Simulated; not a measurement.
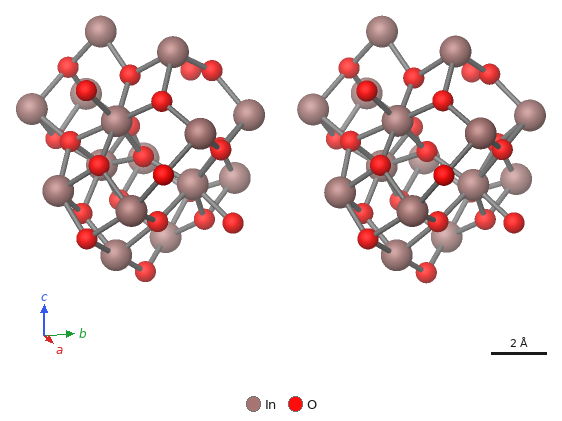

Two geometries of a defect cell of composition In₃₁O₄₈ (cell charge −1), drawn at one scale. One is the start of a relaxation, the other its converged end. Style: ball-and-stick. Shown: the atoms within 5.0 Å of the atom that moves most (axes of the cell of the calculation (origin shifted)), slightly off an axis.

All numbers below come from an electronic-structure code, DFT, PBEsol, PAW, plane waves. Settings: plane-wave cutoff 420 eV; k-point mesh 1 × 1 × 1; mesh shifted by (0.25, 0.25, 0.25); collinear spin; atoms relaxed in a fixed cell; force threshold 0.03 eV/Å; at most 80 steps.

**Which geometry has the lower energy?**

The left one is the relaxed one. An O atom moves most: 0.24 Å along [2 −2 −3]. By element the largest moves are O 0.24 Å, In 0.08 Å. The cell doesn't change. Some distances before and after: In–O 2.274 → 2.127 Å, In–O 2.199 → 2.073 Å, In–O 2.243 → 2.125 Å, In–O 2.226 → 2.141 Å. Among the angles between lasting bonds that change: O–In–O 79.4° → 92.7°, O–In–O 79.6° → 92.1°, O–In–O 78.1° → 87.6°. Over 4 geometry steps the energy falls by 1.337 eV per cell of the calculation. The largest force component goes from 1.6 to 0.022 eV/Å.

Limits of the set-up: the cell is charged, on a uniform background, and energies carry no finite-size correction.

The PBEsol relaxation behind this (79 atoms in its input) took 12 s (wall time) on one NVIDIA GB300 GPU, with 8 threads of Arm Neoverse V2. Command: `dft run in.yaml --threads 8 --pin off --max-ram 118750MiB --runs-dir r --events-out ev --progress --plain --backend cuda --devices 0,`. The host was shared, so the time is rough. The program was a development build.
